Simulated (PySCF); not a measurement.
**Run report: I²⁺, atomic calculation**

System: I²⁺, configuration 1s2 2s2 2p6 3s2 3p6 3d10 4s2 4p6 4d10 5s2 5p3, multiplicity 4.
Method: unrestricted PBE, STO-3G, non-relativistic, point nucleus (PySCF).

Input file:
```python
from pyscf import gto, scf, dft, mp, cc
import basis_set_exchange as bse
mol = gto.M(atom="I 0 0 0", charge=2, spin=3, symmetry="D2h",
            basis=gto.basis.parse(bse.get_basis("STO-3G", elements=["I"], fmt="nwchem", header=False)))
mf = dft.UKS(mol, xc="PBE")
mf.irrep_nelec = {'Ag': (9, 9), 'B1g': (2, 2), 'B2g': (2, 2), 'B3g': (2, 2), 'B1u': (4, 3), 'B2u': (4, 3), 'B3u': (4, 3)}
mf.kernel()
```

The script is an equivalent of what the driver set up; the driver started from orbitals of its own, so the log can be shorter than this script's would be, and it computed the properties (radii, ⟨L²⟩, response) afterwards. It held the occupations shell by shell, which the script's counts by irreducible representation don't always enforce.

The run was one of a batch that the task file lists, launched with:
```bash
OMP_NUM_THREADS=1 python <driver script> TASK.json OUT
```

Log (extracts):
```
damping factor = 0
level_shift factor = 0
DIIS = <class 'pyscf.scf.diis.CDIIS'>
diis_start_cycle = 1
diis_space = 10
diis_damp = 0
SCF conv_tol = 1e-09
SCF conv_tol_grad = None
number electrons alpha = 27  beta = 24
XC functionals = PBE
    J. P. Perdew, K. Burke, and M. Ernzerhof.,  Phys. Rev. Lett. 77, 3865 (1996)
    J. P. Perdew, K. Burke, and M. Ernzerhof.,  Phys. Rev. Lett. 78, 1396 (1997)
    J. P. Perdew, K. Burke, and M. Ernzerhof.,  Phys. Rev. Lett. 77, 3865 (1996)
    J. P. Perdew, K. Burke, and M. Ernzerhof.,  Phys. Rev. Lett. 78, 1396 (1997)
cycle= 1 E= -6851.171952039  delta_E= -0.00078  |g|= 0.000864  |ddm|= 0.0263
cycle= 2 E= -6851.17195219369  delta_E= -1.55e-07  |g|= 1.31e-05  |ddm|= 0.000384
cycle= 3 E= -6851.17195219373  delta_E= -3.64e-11  |g|= 2.05e-09  |ddm|= 5.81e-06
converged SCF energy = -6851.17195219373  <S^2> = 3.75  2S+1 = 4
```

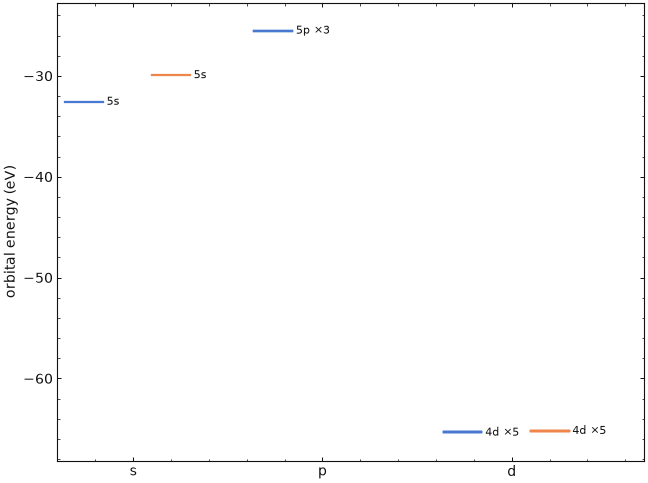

**Figure 1.** Orbital energies of the mean field, from the top down to −65.4 eV, by angular momentum, α spin at the left of each column and β at the right; ×n counts the orbitals under one label. The highest filled orbital is 5p α at −25.5 eV, the lowest empty one p β at −22.9 eV.

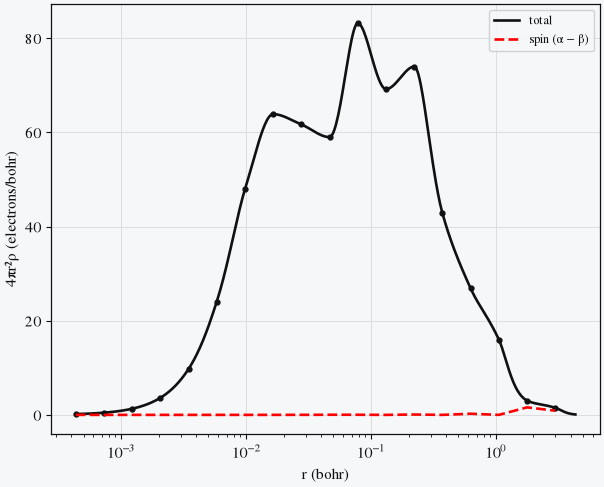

**Figure 2.** Spherically averaged radial density 4πr²ρ of the mean field and its spin part; markers are the stored points, which are sparse, and the line is a monotone interpolation between them. The largest stored value is 83.2 electrons/bohr at r = 0.078 bohr. Root-mean-square radii of the shells: 3s 0.349, 4d 0.873, 4s 0.874, 4p 0.887, 5s 2.43, 5p 2.43 bohr.

What the run reported:

- outcome: converged
- total energy: −6851.1720 hartree
- kinetic energy: 6848.1936 hartree
- ⟨S²⟩: 3.750
- SCF iterations: 3
- hardware: 1 thread of Arm Neoverse V1, 23 GiB of memory available, shared host

What is odd here:

The input is odd on purpose: minimal basis. The program ran to the end. Its numbers are those of this setting; this run alone doesn't show how far the oddity moves them. Relativity is left out, which matters for an atom this heavy.

The PySCF run behind this needed 0.19 s of wall time on one thread of Arm Neoverse V1. The machine was shared with other jobs. Work shared with other runs, such as the integrals, isn't counted.
